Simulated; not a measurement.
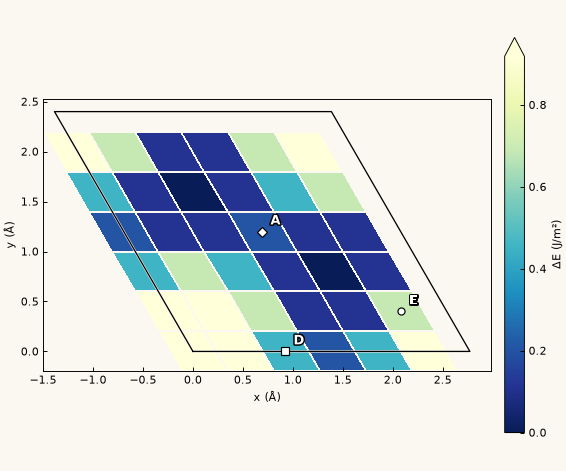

A bilayer of two Mo₂N sheets of the M2X type, the upper one turned by 180 degrees about the normal (6 atoms in the cell). The upper layer of a bilayer is slid over the lower one; relaxed at each slide: the heights of all atoms; the origin of the map has Mo5 above Mo1. Places are given modulo a cell vector. The map is drawn in real space over the plane of the slide. Grid: 6 × 6 points; 7 points were computed and 29 follow by symmetry. Energies are in J/m², from the lowest grid point. Level of theory: DFT PBE+D3(BJ), scalar-relativistic, plane waves, PAW. Settings: cutoff 420 eV, k-mesh 12×12×1, gaussian smearing 0.1 eV, no spin polarisation.

The picture shows one coloured cell a grid point, the outline of one cell of the plane, one colour for all values above the top of the scale, lettered points.

Q: Is D the lowest point of the computed grid?

A: No. D lies 0.45 J/m² above the lowest grid point, which is at (2/6, 4/6) of the cell vectors.

Q: What kind of point is each of A, E: minimum, saddle, maximum or slope?

A: A: saddle point; E: on a slope. (In these two coordinates alone; a stationary point may lie a little off the grid point.)

PAW datasets: the set soft_1.

Time and hardware: a run of the calculation behind this (6 atoms in its input) took 42 min of wall time on one thread of Arm Neoverse N1. Launch command: `dft run input.yaml --threads 1 --pin off --max-ram 3072MiB --backend cpu --events-out ev --progress --plain --runs-dir out`. The host was shared, and the program was a development build.
